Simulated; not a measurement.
# Sc2C(OH)2 MXene monolayer: electron bands in an electric field

Sc2C(OH)2 MXene monolayer; a = 3.277 Å in the plane. Calculated with the PBE functional (a plane-wave cutoff of 420 eV and 18 × 18 × 1 k-points). The field stands at right angles to the layer. Each panel has its zero at its own valence-band top.

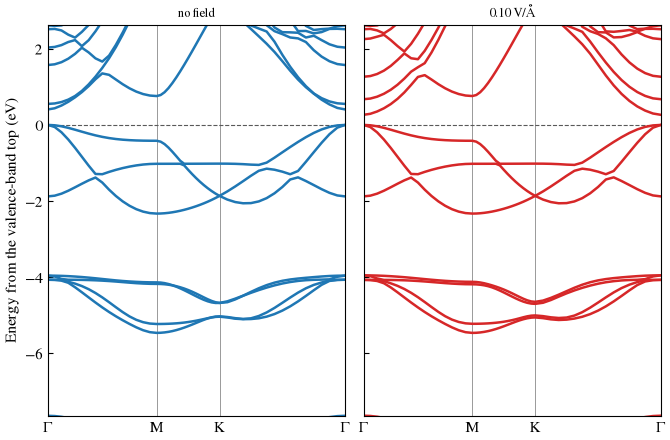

| field | gap on the path (eV) | smallest vertical gap (eV) | valence top | conduction bottom |
| --- | --- | --- | --- | --- |
| no field | 0.41 | 0.41 | Γ | Γ |
| 0.10 V/Å | 0.27 | 0.27 | Γ | Γ |

The gap on this path is largest with no field, 0.41 eV, and smallest with 0.10 V/Å, 0.27 eV. Gaps from PBE tend to fall short of measured ones, often by a third or more.

Wall times of the underlying runs (PBE-D3(BJ), Sc2H2CO2, 7 atoms, k-mesh 18×18×1, cutoff 420 eV), all on 2 threads of AMD EPYC 7R43 (Zen 3), shared host:

| run | wall time |
| --- | --- |
| SCF, bands and DOS | 21 s |
| SCF and bands | 27 s |
